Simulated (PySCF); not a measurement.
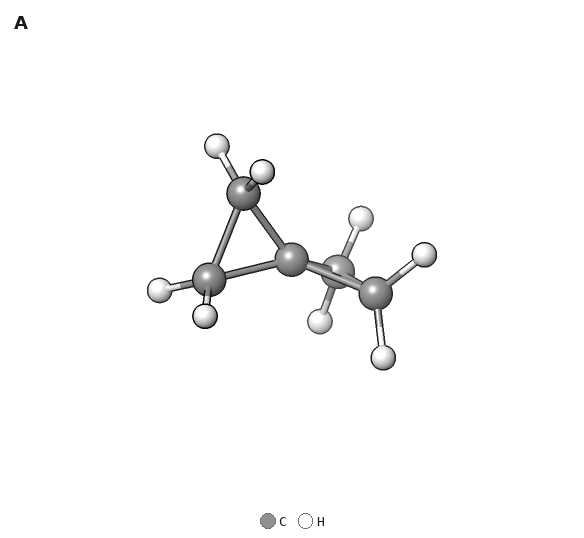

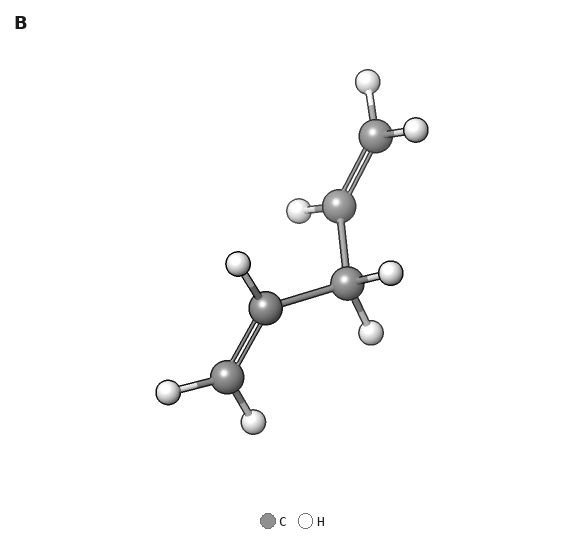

Distant atoms are faded towards the background colour. The geometry was computed by an optimisation with GFN2-xTB. No frequency run is at hand to confirm it as a minimum.

### How are A and B related: the same structure turned, mirror images, conformers, diastereomers or constitutional isomers?

They are constitutional isomers of C5H8: A is C1CC12CC2, B is C=CCC=C

Cost: of two timed runs behind this, the shorter took 13 s of wall time and the longer 14 s, on one thread of Intel Xeon Platinum 8259CL or Intel Xeon Platinum 8488C. Shared hosts.
